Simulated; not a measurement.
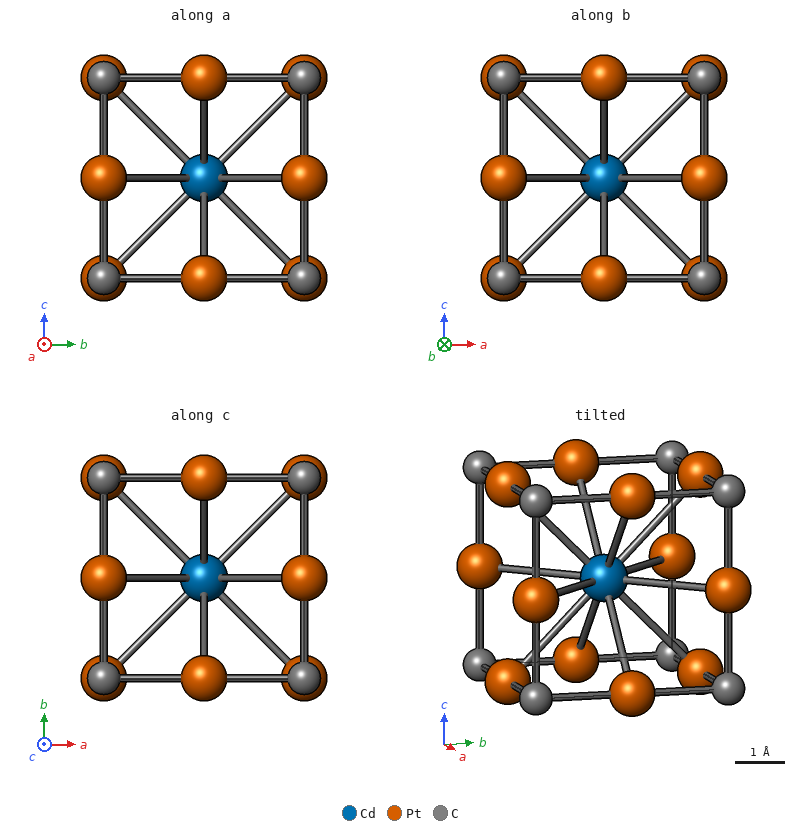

Crystal structure, ball-and-stick style, seen along the a axis, along the b axis, along the c axis and slightly off an axis. The lines enclose the conventional unit cell; boundary atoms appear with their images.

Lattice parameters: a = 4.1725 Å, b = 4.1725 Å, c = 4.1725 Å, α = 90.000°, β = 90.000°, γ = 90.000°.

**Write down what is shown as a CIF in P1 with every atom of the cell.**

```cif
data_structure
_symmetry_space_group_name_H-M 'P 1'
_symmetry_Int_Tables_number 1
_cell_length_a 4.1725
_cell_length_b 4.1725
_cell_length_c 4.1725
_cell_angle_alpha 90.000
_cell_angle_beta 90.000
_cell_angle_gamma 90.000
_cell_volume 72.64
loop_
_atom_site_label
_atom_site_type_symbol
_atom_site_fract_x
_atom_site_fract_y
_atom_site_fract_z
_atom_site_occupancy
Cd1 Cd 0.5000 0.5000 0.5000 1
Pt1 Pt 0.5000 0.0000 0.0000 1
Pt2 Pt 0.0000 0.5000 0.0000 1
Pt3 Pt 0.0000 0.0000 0.5000 1
C1 C 0.0000 0.0000 0.0000 1
```

Starting structure: a structure type filled with these elements by a generator (whether the compound takes this form wasn't checked). It is drawn as it came out of a relaxation with the program, DFT PBEsol, scalar-relativistic, plane waves, PAW.

A run of the PBEsol cell relaxation behind this (5 atoms in its input) took 20 s (wall time) on one thread (processor not recorded). The program was a development build.
